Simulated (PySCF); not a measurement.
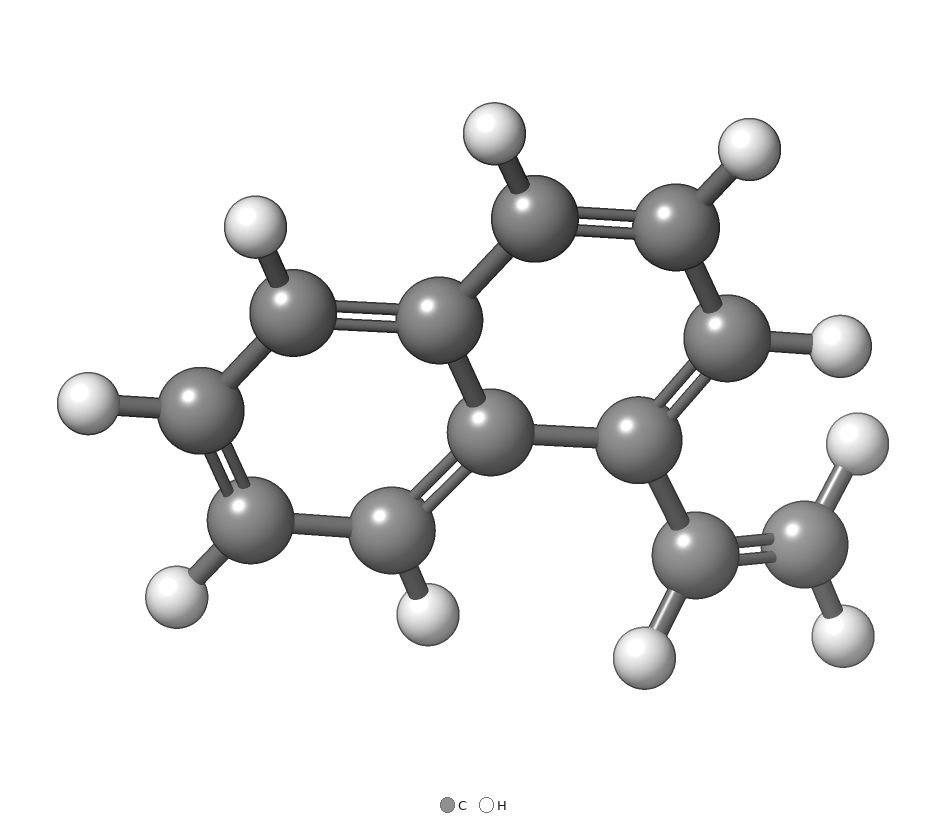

The computed structure is the end point of a PBE0-D3(BJ)/def2-SVP optimisation. No frequency run is at hand to confirm it as a minimum. Method: PBE0/pcSseg-1 in dichloromethane (IEF-PCM) (PySCF 2.14.0).

Q: Estimate the dipole moment.

A: 0.09 D.

Q: What is the HOMO energy (Kohn–Sham orbital)?

A: −6.25 eV.

Q: Give the LUMO energy (Kohn–Sham orbital) at this level.

A: −1.55 eV.

Time and hardware: the PBE0/pcSseg-1 NMR shielding run behind this (22 atoms in its input) needed 2.6 min of wall time on one thread (processor not recorded).
